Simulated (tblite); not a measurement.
## Geometry relaxation of CH$_{8}$O$_{5}$Si$_{3}$ (part 1 of 2)

CH$_{8}$O$_{5}$Si$_{3}$, computed with GFN2-xTB geometry optimisation, gas phase (tblite 0.8.0).

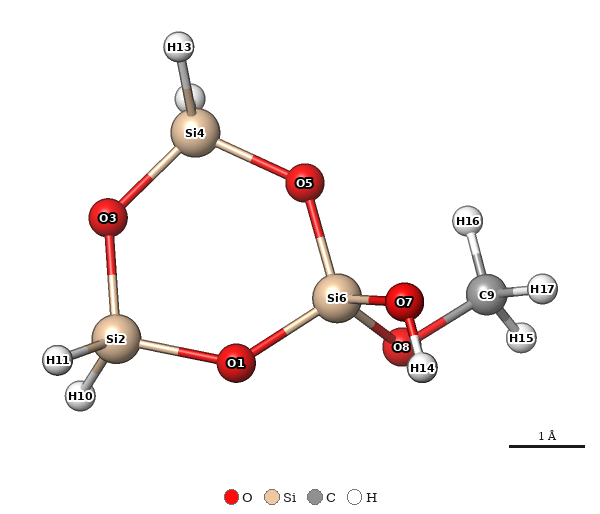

**Figure 1.** The input geometry (ball-and-stick view, seen at a tilt; atoms are numbered from 1 in the order of the input).

Input:
```
{"job": {"kind": "relax", "xc": "GFN2-xTB", "basis": "xTB"}, "charge": 0, "multiplicity": 1}
O     -0.952786    -1.091722    -0.970042
Si    -2.478726    -0.407608    -0.986589
O     -2.524824     0.712510     0.267617
Si    -1.332186     1.261028     1.292513
O      0.056460     0.414976     0.993487
Si     0.426787    -0.688517    -0.175386
O      1.025234    -2.052434     0.508244
O      1.551720    -0.103764    -1.224963
C      2.763394     0.431572    -0.694696
H     -2.695374     0.332671    -2.261173
H     -3.505420    -1.416279    -0.781782
H     -1.107227     2.700671     1.038123
H     -1.759768     1.062899     2.709326
H      1.203090    -2.776546    -0.104830
H      3.395860     0.757286    -1.524734
H      2.584449     1.286589    -0.029444
H      3.326271    -0.359241    -0.175050
```

The first line tells a small driver script what to run in tblite; the rest is the geometry in Å.

Hardware: 1 CPU thread, shared host.

Launched with:
```bash
OMP_NUM_THREADS=1 python <driver script> task.json out
```

Log:
```
step      E/eV     max force
  0    -875.04360    1.339
  1    -875.12932    0.717
  2    -875.22580    0.651
  3    -875.24958    0.502
  4    -875.28617    0.391
  5    -875.30521    0.486
  6    -875.36312    0.589
  7    -875.38564    0.379
  8    -875.39504    0.282
  9    -875.40115    0.198
 10    -875.40658    0.213
 11    -875.41070    0.155
 12    -875.41320    0.100
 13    -875.41457    0.079
 14    -875.41584    0.112
 15    -875.41742    0.099
 16    -875.41904    0.103
 17    -875.42045    0.090
 18    -875.42167    0.093
 19    -875.42288    0.107
 20    -875.42422    0.093
 21    -875.42546    0.074
 22    -875.42633    0.052
 23    -875.42694    0.062
 24    -875.42755    0.084
 25    -875.42823    0.080
 26    -875.42887    0.066
 27    -875.42931    0.053
 28    -875.42964    0.037
 29    -875.43006    0.061
 30    -875.43078    0.075
 31    -875.43182    0.091
 32    -875.43281    0.081
 33    -875.43345    0.057
 34    -875.43395    0.059
 35    -875.43453    0.067
 36    -875.43525    0.059
 37    -875.43594    0.059
 38    -875.43645    0.049
 39    -875.43684    0.052
 40    -875.43720    0.043
 41    -875.43755    0.037
 42    -875.43784    0.040
 43    -875.43810    0.041
 44    -875.43840    0.041
 45    -875.43876    0.048
 46    -875.43909    0.109
 47    -875.43940    0.039
 48    -875.43967    0.042
 49    -875.43998    0.037
 50    -875.44029    0.041
 51    -875.44066    0.043
 52    -875.44105    0.061
 53    -875.44156    0.091
 54    -875.44214    0.116
 55    -875.44192    0.262
 56    -875.44351    0.076
 57    -875.44417    0.079
 58    -875.44497    0.154
 59    -875.44547    0.096
 60    -875.44613    0.154
 61    -875.44699    0.087
 62    -875.44769    0.164
 63    -875.44825    0.118
 64    -875.44886    0.131
 65    -875.44983    0.191
 66    -875.45164    0.187
 67    -875.45268    0.336
 68    -875.45438    0.084
 69    -875.45570    0.318
 70    -875.45714    0.141
 71    -875.45837    0.186
 72    -875.46030    0.549
 73    -875.46267    0.135
 74    -875.46482    0.104
 75    -875.45353    1.284
 76    -875.46831    0.132
 77    -875.47031    0.159
 78    -875.46944    1.103
 79    -875.47696    0.166
 80    -875.47967    0.209
 81    -875.47883    0.933
 82    -875.48490    0.181
 83    -875.48660    0.192
 84    -875.48919    0.554
 85    -875.49188    0.167
 86    -875.49380    0.088
 87    -875.49770    0.193
 88    -875.49895    0.086
 89    -875.50025    0.096
 90    -875.50148    0.063
 91    -875.50234    0.166
 92    -875.50311    0.048
 93    -875.50360    0.052
 94    -875.50413    0.056
 95    -875.50445    0.044
 96    -875.50491    0.032
 97    -875.50516    0.028
 98    -875.50529    0.028
 99    -875.50539    0.051
100    -875.50549    0.019
101    -875.50558    0.024
102    -875.50563    0.014
103    -875.50566    0.017
104    -875.50571    0.017
105    -875.50576    0.016
106    -875.50581    0.015
107    -875.50585    0.013
108    -875.50587    0.013
109    -875.50591    0.016
110    -875.50595    0.014
111    -875.50600    0.014
112    -875.50606    0.018
113    -875.50612    0.020
114    -875.50620    0.021
115    -875.50634    0.023
116    -875.50652    0.031
117    -875.50670    0.039
118    -875.50687    0.039
119    -875.50705    0.033
120    -875.50724    0.027
121    -875.50740    0.022
122    -875.50748    0.017
123    -875.50753    0.017
124    -875.50756    0.015
125    -875.50759    0.015
126    -875.50763    0.014
127    -875.50767    0.012
128    -875.50770    0.009
129    -875.50772    0.006
```

Trajectory as extended XYZ (Å, eV, eV/Å), 27 frames, from step=0 to step=129:
```
17
Properties=species:S:1:pos:R:3:forces:R:3 step=0 energy=-875.04360
O    -0.9528   -1.0917   -0.9700   -0.5520   0.6930   0.0510
Si   -2.4787   -0.4076   -0.9866    0.9430   0.8510   0.4240
O    -2.5248    0.7125    0.2676    0.8390  -0.5870  -0.3060
Si   -1.3322    1.2610    1.2925   -0.3550  -0.2930  -0.1540
O     0.0565    0.4150    0.9935   -0.3750  -0.2260  -0.3890
Si    0.4268   -0.6885   -0.1754   -0.3750   0.0780   0.0150
O     1.0252   -2.0524    0.5082   -0.1760   0.0900  -0.2550
O     1.5517   -0.1038   -1.2250   -0.0900   0.3420   0.7190
C     2.7634    0.4316   -0.6947    0.1280  -0.2720  -0.2840
H    -2.6954    0.3327   -2.2612    0.2750  -0.2000   0.5130
H    -3.5054   -1.4163   -0.7818    0.2330  -0.0790   0.2380
H    -1.1072    2.7007    1.0381    0.0450  -0.4470  -0.1740
H    -1.7598    1.0629    2.7093    0.2080  -0.2130  -0.6730
H     1.2031   -2.7765   -0.1048   -0.1050   0.3430   0.3710
H     3.3959    0.7573   -1.5247   -0.2700   0.0410  -0.1200
H     2.5844    1.2866   -0.0294   -0.0670  -0.3730  -0.0970
H     3.3263   -0.3592   -0.1750   -0.3050   0.2530   0.1210
17
Properties=species:S:1:pos:R:3:forces:R:3 step=5 energy=-875.30521
O    -0.9551   -1.0362   -0.9934   -0.0770  -0.0290  -0.3180
Si   -2.4444   -0.3752   -0.9710    0.4050   0.2390   0.1220
O    -2.4711    0.6865    0.2639   -0.2380  -0.0110  -0.0960
Si   -1.3291    1.2410    1.2757   -0.1700  -0.0520  -0.0130
O     0.0171    0.3951    0.9771    0.3410  -0.0980   0.2220
Si    0.3926   -0.6761   -0.1765    0.0680  -0.0580  -0.0030
O     0.9829   -2.0242    0.5125   -0.1280   0.0210   0.2040
O     1.5155   -0.0612   -1.1744    0.0300   0.1090  -0.1760
C     2.7570    0.4204   -0.7068   -0.0570  -0.0020   0.0100
H    -2.6499    0.3332   -2.2134    0.0870   0.2180  -0.1650
H    -3.4295   -1.3973   -0.7393   -0.0690  -0.3080   0.2490
H    -1.0973    2.6407    0.9983    0.1180   0.1910  -0.2250
H    -1.7431    1.0102    2.6414   -0.0500  -0.2440   0.1320
H     1.1915   -2.7517   -0.0696   -0.0350   0.0140   0.0710
H     3.3546    0.7557   -1.5595   -0.1810  -0.1180   0.0340
H     2.5842    1.2547   -0.0317    0.0560   0.1400   0.0730
H     3.3011   -0.3515   -0.1527   -0.1000  -0.0130  -0.1230
17
Properties=species:S:1:pos:R:3:forces:R:3 step=10 energy=-875.40658
O    -0.9198   -1.0001   -1.0787    0.0280   0.0740   0.0280
Si   -2.4052   -0.3515   -0.9790   -0.1580  -0.1360  -0.0450
O    -2.4855    0.6911    0.2630    0.0690   0.0120  -0.0200
Si   -1.3265    1.2236    1.2688    0.0450   0.0670   0.0310
O     0.0333    0.3663    1.0199   -0.1110   0.0160  -0.0020
Si    0.3800   -0.6663   -0.1773   -0.0270   0.0430   0.0790
O     0.9157   -2.0067    0.5598    0.0040  -0.0400   0.0200
O     1.4773   -0.0173   -1.1737   -0.0600  -0.0200  -0.0240
C     2.7248    0.4292   -0.7078   -0.0170   0.0260  -0.0310
H    -2.5901    0.3942   -2.2116   -0.0350   0.0380  -0.0090
H    -3.3399   -1.4252   -0.6454    0.1620   0.0740  -0.0410
H    -1.0598    2.6168    0.9092    0.0100  -0.1370   0.0360
H    -1.7454    0.9018    2.6212   -0.0170   0.0060   0.0060
H     1.1706   -2.7290   -0.0092   -0.0150  -0.0680   0.0760
H     3.2937    0.7306   -1.5815    0.1320   0.0860  -0.0590
H     2.6015    1.2680   -0.0225   -0.0130   0.0570  -0.0320
H     3.2522   -0.3615   -0.1746    0.0030  -0.0970  -0.0130
17
Properties=species:S:1:pos:R:3:forces:R:3 step=15 energy=-875.41742
O    -0.9131   -0.9781   -1.0867    0.0320  -0.0030   0.0050
Si   -2.4071   -0.3503   -0.9901    0.0760   0.0640  -0.0020
O    -2.4767    0.6932    0.2530   -0.0420   0.0280  -0.0020
Si   -1.3324    1.2216    1.2756    0.0040  -0.0700  -0.0080
O     0.0235    0.3612    1.0334    0.0210  -0.0480   0.0000
Si    0.3778   -0.6628   -0.1671    0.0430   0.0050  -0.0340
O     0.9044   -2.0084    0.5728   -0.0130   0.0450  -0.0140
O     1.4673   -0.0102   -1.1751    0.0420   0.0050   0.0500
C     2.7233    0.4324   -0.7190   -0.0010  -0.0030  -0.0140
H    -2.5949    0.4112   -2.2135   -0.0550  -0.0050  -0.0040
H    -3.3045   -1.4346   -0.6380   -0.0150  -0.0640  -0.0270
H    -1.0475    2.5982    0.9036    0.0150   0.0500   0.0340
H    -1.7530    0.8893    2.6237   -0.0430   0.0240   0.0230
H     1.1615   -2.7434    0.0209   -0.0350  -0.0140   0.0490
H     3.3064    0.7421   -1.5875   -0.0470  -0.0360   0.0220
H     2.6021    1.2760   -0.0353    0.0220  -0.0490  -0.0300
H     3.2399   -0.3735   -0.1898   -0.0020   0.0710  -0.0460
17
Properties=species:S:1:pos:R:3:forces:R:3 step=20 energy=-875.42422
O    -0.9010   -0.9633   -1.0929   -0.0370   0.0130  -0.0570
Si   -2.3968   -0.3412   -0.9959   -0.0440  -0.0190   0.0050
O    -2.4816    0.7058    0.2450    0.0540  -0.0350  -0.0010
Si   -1.3347    1.2084    1.2806   -0.0230   0.0560   0.0210
O     0.0194    0.3439    1.0460   -0.0190   0.0270   0.0170
Si    0.3867   -0.6593   -0.1678   -0.0440  -0.0190   0.0110
O     0.8991   -2.0008    0.5821    0.0350  -0.0210   0.0480
O     1.4696   -0.0035   -1.1740   -0.0080  -0.0170  -0.0490
C     2.7271    0.4346   -0.7322    0.0250   0.0210   0.0180
H    -2.6255    0.4178   -2.2152    0.0060  -0.0160   0.0190
H    -3.2739   -1.4520   -0.6560    0.0170   0.0140  -0.0190
H    -1.0361    2.5903    0.9249    0.0060  -0.0100   0.0300
H    -1.7761    0.8967    2.6295   -0.0120  -0.0140  -0.0340
H     1.1386   -2.7635    0.0623   -0.0360  -0.0050  -0.0040
H     3.3065    0.7437   -1.5997   -0.0150  -0.0060  -0.0710
H     2.6100    1.2740   -0.0486    0.0340   0.0700   0.0510
H     3.2457   -0.3675   -0.2074    0.0600  -0.0370   0.0150
17
Properties=species:S:1:pos:R:3:forces:R:3 step=25 energy=-875.42823
O    -0.8967   -0.9511   -1.1099    0.0480  -0.0020   0.0320
Si   -2.3966   -0.3395   -0.9998    0.0120  -0.0430  -0.0090
O    -2.4735    0.7050    0.2411   -0.0240   0.0020   0.0060
Si   -1.3377    1.2095    1.2869    0.0260  -0.0050  -0.0100
O     0.0123    0.3383    1.0526   -0.0010   0.0070  -0.0310
Si    0.3839   -0.6608   -0.1665    0.0190   0.0200   0.0170
O     0.9024   -1.9958    0.5960   -0.0290   0.0130  -0.0320
O     1.4726   -0.0042   -1.1698    0.0050   0.0000   0.0800
C     2.7349    0.4390   -0.7372   -0.0120  -0.0150  -0.0150
H    -2.6434    0.4187   -2.2132    0.0070   0.0120  -0.0200
H    -3.2560   -1.4649   -0.6701   -0.0200   0.0000   0.0150
H    -1.0261    2.5907    0.9467   -0.0040   0.0150   0.0080
H    -1.7971    0.8949    2.6271   -0.0150  -0.0240   0.0080
H     1.1103   -2.7756    0.0877   -0.0360   0.0120  -0.0010
H     3.2969    0.7417   -1.6207   -0.0050   0.0120   0.0190
H     2.6277    1.2827   -0.0512    0.0230  -0.0360  -0.0480
H     3.2633   -0.3645   -0.2189    0.0060   0.0290  -0.0180
17
Properties=species:S:1:pos:R:3:forces:R:3 step=30 energy=-875.43078
O    -0.8846   -0.9433   -1.1146   -0.0490  -0.0110   0.0020
Si   -2.3907   -0.3466   -1.0043    0.0150   0.0630   0.0080
O    -2.4727    0.7006    0.2376    0.0040  -0.0070  -0.0180
Si   -1.3421    1.2100    1.2885   -0.0640  -0.0180   0.0010
O     0.0089    0.3435    1.0548    0.0240   0.0330   0.0470
Si    0.3856   -0.6563   -0.1578    0.0030  -0.0040   0.0030
O     0.8927   -1.9930    0.6033   -0.0100  -0.0290   0.0480
O     1.4758   -0.0018   -1.1528    0.0190   0.0080  -0.0720
C     2.7424    0.4394   -0.7450    0.0470   0.0220   0.0000
H    -2.6482    0.4200   -2.2140    0.0270  -0.0350   0.0210
H    -3.2489   -1.4724   -0.6717   -0.0030  -0.0020   0.0090
H    -1.0219    2.5936    0.9644   -0.0260  -0.0020  -0.0010
H    -1.8151    0.8814    2.6222    0.0030  -0.0070  -0.0080
H     1.0744   -2.7824    0.1015   -0.0250  -0.0200  -0.0270
H     3.2891    0.7443   -1.6360    0.0210  -0.0060  -0.0320
H     2.6496    1.2850   -0.0637    0.0000   0.0370   0.0320
H     3.2826   -0.3580   -0.2319    0.0120  -0.0220  -0.0120
17
Properties=species:S:1:pos:R:3:forces:R:3 step=35 energy=-875.43453
O    -0.8739   -0.9398   -1.1047    0.0230   0.0130   0.0190
Si   -2.3820   -0.3512   -1.0066   -0.0240  -0.0320   0.0160
O    -2.4774    0.6977    0.2302    0.0010   0.0430   0.0210
Si   -1.3593    1.2065    1.2911    0.0600   0.0050   0.0300
O     0.0118    0.3644    1.0631   -0.0130  -0.0240  -0.0450
Si    0.3946   -0.6466   -0.1415   -0.0010   0.0010  -0.0110
O     0.8719   -1.9987    0.6181    0.0120   0.0250  -0.0270
O     1.4896   -0.0010   -1.1418   -0.0060  -0.0130   0.0390
C     2.7644    0.4468   -0.7578   -0.0260  -0.0140  -0.0110
H    -2.6417    0.4089   -2.2156    0.0210   0.0010  -0.0410
H    -3.2446   -1.4754   -0.6711    0.0260   0.0110  -0.0050
H    -1.0350    2.5957    0.9915   -0.0550  -0.0180  -0.0120
H    -1.8403    0.8590    2.6156   -0.0080  -0.0130   0.0210
H     1.0092   -2.7928    0.1069   -0.0260   0.0230   0.0190
H     3.2908    0.7470   -1.6637    0.0070   0.0100   0.0070
H     2.6832    1.2954   -0.0753    0.0050  -0.0270  -0.0210
H     3.3159   -0.3518   -0.2578    0.0020   0.0070   0.0000
17
Properties=species:S:1:pos:R:3:forces:R:3 step=40 energy=-875.43720
O    -0.8634   -0.9283   -1.1000   -0.0160  -0.0030  -0.0220
Si   -2.3757   -0.3489   -1.0044    0.0190   0.0350  -0.0140
O    -2.4767    0.7073    0.2265    0.0050  -0.0200  -0.0140
Si   -1.3649    1.2002    1.3040   -0.0410  -0.0040  -0.0070
O     0.0118    0.3746    1.0655    0.0050   0.0180   0.0300
Si    0.4006   -0.6396   -0.1328   -0.0040   0.0110  -0.0030
O     0.8585   -1.9946    0.6309    0.0360   0.0060   0.0010
O     1.5001   -0.0005   -1.1276    0.0010  -0.0010  -0.0400
C     2.7806    0.4494   -0.7733    0.0120  -0.0100   0.0090
H    -2.6270    0.3978   -2.2261    0.0090  -0.0090   0.0100
H    -3.2252   -1.4811   -0.6694   -0.0050  -0.0030   0.0080
H    -1.0640    2.5930    1.0100   -0.0180   0.0300   0.0110
H    -1.8659    0.8302    2.6163    0.0270  -0.0080   0.0120
H     0.9379   -2.7988    0.1249   -0.0090  -0.0240   0.0110
H     3.2895    0.7507   -1.6895   -0.0130  -0.0060   0.0080
H     2.7154    1.2986   -0.0911   -0.0110   0.0020   0.0020
H     3.3454   -0.3459   -0.2831    0.0010  -0.0140  -0.0010
17
Properties=species:S:1:pos:R:3:forces:R:3 step=45 energy=-875.43876
O    -0.8626   -0.9284   -1.0984    0.0340  -0.0010   0.0130
Si   -2.3727   -0.3450   -1.0063   -0.0050  -0.0450   0.0000
O    -2.4771    0.7088    0.2246   -0.0080   0.0010   0.0110
Si   -1.3713    1.2005    1.3082    0.0240   0.0120  -0.0010
O     0.0122    0.3830    1.0662   -0.0130   0.0000  -0.0460
Si    0.4023   -0.6338   -0.1330    0.0160  -0.0100   0.0060
O     0.8737   -1.9883    0.6261    0.0020   0.0200   0.0050
O     1.5031   -0.0041   -1.1344   -0.0080   0.0140   0.0250
C     2.7836    0.4450   -0.7750   -0.0180   0.0070  -0.0120
H    -2.6140    0.3913   -2.2336   -0.0100   0.0250  -0.0130
H    -3.2234   -1.4766   -0.6666    0.0010   0.0110  -0.0050
H    -1.0919    2.6010    1.0176   -0.0060  -0.0200   0.0250
H    -1.8570    0.8199    2.6246    0.0160  -0.0020  -0.0210
H     0.9164   -2.8028    0.1315   -0.0140   0.0110   0.0140
H     3.2902    0.7500   -1.6903    0.0140  -0.0060  -0.0090
H     2.7151    1.2946   -0.0934   -0.0020  -0.0200   0.0120
H     3.3503   -0.3511   -0.2873   -0.0250   0.0020  -0.0020
17
Properties=species:S:1:pos:R:3:forces:R:3 step=50 energy=-875.44029
O    -0.8455   -0.9196   -1.1003   -0.0320  -0.0260   0.0000
Si   -2.3602   -0.3477   -1.0128   -0.0010   0.0200  -0.0020
O    -2.4779    0.7068    0.2183    0.0010  -0.0110  -0.0090
Si   -1.3828    1.1976    1.3134    0.0000  -0.0190  -0.0140
O     0.0088    0.3988    1.0619    0.0300   0.0170  -0.0040
Si    0.4118   -0.6256   -0.1250   -0.0110   0.0040  -0.0200
O     0.8799   -1.9793    0.6365    0.0030   0.0100   0.0120
O     1.5091    0.0023   -1.1272   -0.0060   0.0100  -0.0210
C     2.7952    0.4458   -0.7896    0.0080  -0.0010   0.0110
H    -2.6070    0.3894   -2.2413    0.0040  -0.0060   0.0270
H    -3.2066   -1.4801   -0.6678   -0.0040  -0.0110  -0.0140
H    -1.1220    2.6052    1.0532    0.0080   0.0120   0.0010
H    -1.8636    0.7914    2.6225   -0.0040  -0.0120   0.0100
H     0.8436   -2.8086    0.1666   -0.0070   0.0080   0.0140
H     3.2882    0.7484   -1.7137    0.0110   0.0120   0.0120
H     2.7392    1.2912   -0.1025    0.0130   0.0170  -0.0010
H     3.3669   -0.3519   -0.3115   -0.0130  -0.0240  -0.0020
17
Properties=species:S:1:pos:R:3:forces:R:3 step=55 energy=-875.44192
O    -0.8485   -0.9483   -1.0926    0.0360  -0.0070   0.0260
Si   -2.3538   -0.3499   -1.0190   -0.0170  -0.0490   0.0250
O    -2.4788    0.6966    0.2153    0.0320   0.0140   0.0500
Si   -1.3831    1.1881    1.3097   -0.0020   0.0490   0.0720
O     0.0276    0.4375    1.0228   -0.0370   0.0160   0.0130
Si    0.4197   -0.6157   -0.1436   -0.0010   0.0560  -0.0030
O     0.9200   -1.9476    0.6399    0.0070   0.2610   0.0200
O     1.5007    0.0270   -1.1557    0.0510   0.0020   0.0180
C     2.7936    0.4392   -0.7938    0.0160  -0.0010  -0.0290
H    -2.5874    0.3977   -2.2388   -0.0040   0.0270  -0.0470
H    -3.2036   -1.4801   -0.6818   -0.0340  -0.0360  -0.0190
H    -1.1741    2.6127    1.0924    0.0250  -0.0250  -0.0270
H    -1.8288    0.7521    2.6245   -0.0130  -0.0290  -0.0400
H     0.7788   -2.7900    0.2267   -0.0290  -0.2340  -0.0670
H     3.3086    0.7506   -1.7030   -0.0120  -0.0310  -0.0140
H     2.7509    1.2794   -0.0976   -0.0180  -0.0590   0.0170
H     3.3352   -0.3852   -0.3250    0.0010   0.0470   0.0060
```

Time and hardware: the GFN2-xTB geometry optimisation behind this (17 atoms in its input) took 5.8 s (wall time) on one thread of Arm Neoverse V1. The machine was shared, so the time is rough.
